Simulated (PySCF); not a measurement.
# doublet CSeS+ at 6 levels

We compute a comparison of 6 runs (UHF/3-21G, U-wB97X/cc-pVTZ, UB2PLYP/cc-pVTZ, UB3LYP/cc-pVTZ, UCAM-B3LYP/cc-pVTZ, USCS-MP2/cc-pVTZ) of doublet CSeS+. Input form: a Python script.

The results are computed with PySCF 2.14.0.

1 further run of the same task is left out (set aside as unsound or not needed).

## 1. The molecule

CSeS+ has 3 atoms, charge +1, and is taken as a doublet. As SMILES of the parent species, `S=C=[Se]`. The shape is that of a PBE0-D4/def2-TZVP optimisation. That shape belongs to the parent species and isn't relaxed for this state.

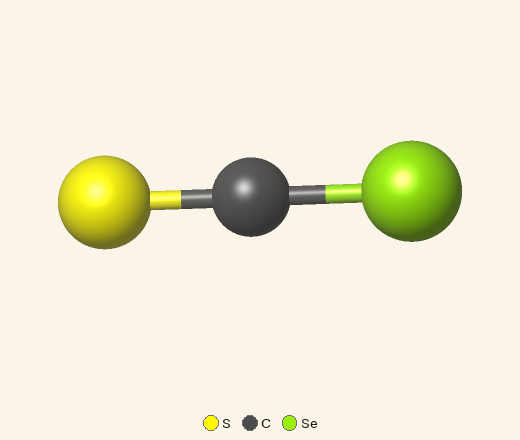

The structure, seen from a chosen angle (sulfur yellow, carbon dark grey, selenium green).

## 2. The energy at UHF/3-21G (run 1)

calc.py reads:

```python
from pyscf import gto, scf

mol = gto.M(
    atom='''
S        1.140390      -0.992250       0.505660
C        0.035180      -0.030610       0.015600
Se      -1.175570       1.022860      -0.521270
''',
    basis='3-21g',
    spin=1,
    charge=1,
    verbose=3,
    max_memory=1860,
)

mf = scf.UHF(mol)
mf.conv_tol = 1e-10
mf.kernel()
if not mf.converged:
    mf = mf.newton().run(mf.mo_coeff, mf.mo_occ)

energy = mf.e_tot
print('E(%s) = %.9f' % ('HF', energy))
```

Launch:

```console
$ OMP_NUM_THREADS=1 python calc.py
```

The program printed:

```text
converged SCF energy = -2821.36275431745  <S^2> = 1.0474833  2S+1 = 2.2781425
E(HF) = -2821.362754317
```

Run time: 0.78 s. Hardware: 1 thread of Arm Neoverse V1, shared host; peak memory 0.1 GiB.

## 3. The energy at U-wB97X/cc-pVTZ (run 2)

run.py reads:

```python
from pyscf import gto, dft

system = gto.Mole()
system.atom = [
    ('S', (1.140390, -0.992250, 0.505660)),
    ('C', (0.035180, -0.030610, 0.015600)),
    ('Se', (-1.175570, 1.022860, -0.521270)),
]
system.max_memory = 1860
system.basis = 'cc-pvtz'
system.charge = 1
system.verbose = 4
system.spin = 1
system.build()

calc0 = dft.UKS(system, xc='wb97x')
calc0.conv_tol = 1e-10
calc0.grids.level = 5
calc0.kernel()
if not calc0.converged:
    calc0 = calc0.newton().run(calc0.mo_coeff, calc0.mo_occ)

etot = calc0.e_tot
print('E = %.10f Eh' % etot)
```

Launch:

```console
$ OMP_NUM_THREADS=1 python run.py
```

The program printed:

```text
PySCF version 2.14.0

[INPUT] num. atoms = 3
[INPUT] num. electrons = 55
[INPUT] charge = 1
[INPUT] spin (= nelec alpha-beta = 2S) = 1
[INPUT] symmetry False subgroup None
[INPUT] Mole.unit = angstrom
[INPUT] Symbol           X                Y                Z      unit          X                Y                Z       unit  Magmom
[INPUT]  1 S      1.140390000000  -0.992250000000   0.505660000000 AA    2.155024775193  -1.875080747100   0.955558912148 Bohr   0.0
[INPUT]  2 C      0.035180000000  -0.030610000000   0.015600000000 AA    0.066480565062  -0.057844516673   0.029479727543 Bohr   0.0
[INPUT]  3 Se    -1.175570000000   1.022860000000  -0.521270000000 AA   -2.221505340255   1.932925263773  -0.985057536952 Bohr   0.0

[... 39 lines left out ...]
WARN: beta  nocc = 27  HOMO -0.302286952749586 >= LUMO -0.302286829629812
[... 1 line left out ...]
WARN: HOMO -0.302286829629813 >= LUMO -0.302286829629812
[... 74 lines left out ...]
converged SCF energy = -2837.57029775831  <S^2> = 0.8147455  2S+1 = 2.0637301
E = -2837.5702977583 Eh
```

Run time: 79 s. Hardware: 1 thread of Arm Neoverse V1, shared host; peak memory 0.57 GiB.

Runs 3 to 5 aren't shown in full; the table further down has their settings and results.

## 4. A single-point energy at USCS-MP2/cc-pVTZ (run 6)

run.py reads:

```python
from pyscf import gto, scf, mp

mol = gto.Mole()
mol.atom = [
    ('S', (1.140390, -0.992250, 0.505660)),
    ('C', (0.035180, -0.030610, 0.015600)),
    ('Se', (-1.175570, 1.022860, -0.521270)),
]
mol.max_memory = 1860
mol.spin = 1
mol.basis = 'cc-pvtz'
mol.charge = 1
mol.verbose = 3
mol.build()

calc0 = scf.UHF(mol)
calc0.conv_tol = 1e-10
calc0.kernel()
if not calc0.converged:
    calc0 = calc0.newton().run(calc0.mo_coeff, calc0.mo_occ)

pt = mp.MP2(calc0, frozen=15).run()
energy = calc0.e_tot + 1.2 * pt.e_corr_os + pt.e_corr_ss / 3
print('E(%s) = %.9f' % ('SCS-MP2', energy))
```

Launch:

```console
$ OMP_NUM_THREADS=1 python run.py
```

The program printed:

```text
converged SCF energy = -2834.98967304558  <S^2> = 1.0543673  2S+1 = 2.284178
E(UMP2) = -2835.46183505698  E_corr = -0.4721620114023
E(SCS-UMP2) = -2835.44188399672  E_corr = -0.452210951140009
E(SCS-MP2) = -2835.441883997
```

It took 8.7 s on 1 thread of Arm Neoverse V1, shared host; peak memory 0.3 GiB.

## 5. Overview of the runs

```csv
run,level,integration grid,frozen core orbitals,energy (Eh),HOMO energy (eV),LUMO energy (eV),⟨S²⟩,wall time
1,UHF/3-21G,–,–,-2821.362754,-15.55,-7.52,1.047,0.78 s
2,U-wB97X/cc-pVTZ,5,–,-2837.570298,-15.93,-9.68,0.815,79 s
3,UB2PLYP/cc-pVTZ,5,15,-2837.016952,-14.61,-10.22,0.851,42 s
4,UB3LYP/cc-pVTZ,5,–,-2837.615412,-13.68,-12.05,0.778,35 s
5,UCAM-B3LYP/cc-pVTZ,5,–,-2837.668513,-15.05,-10.66,0.804,76 s
6,USCS-MP2/cc-pVTZ,–,15,-2835.441884,-15.81,-7.24,1.054,8.7 s
```

## 6. Outcome

| quantity | value |
| --- | --- |
| run 6: total energy | -2835.44188 Eh |
| run 6: HOMO energy (Hartree–Fock orbitals) (highest over α and β) | -15.81 eV |
| run 6: LUMO energy (Hartree–Fock orbitals) (lowest over α and β) | -7.24 eV |
| run 6: correlation energy (15 core orbitals frozen) | -452.2 mEh |
| run 6: ⟨S²⟩ of the reference determinant | 1.054 |

Totals of different functionals can't be ranked against each other. Spin contamination of the reference: run 6 ⟨S²⟩ = 1.05, run 1 ⟨S²⟩ = 1.05, run 3 ⟨S²⟩ = 0.85. All runs together took 4 min, the longest 79 s.
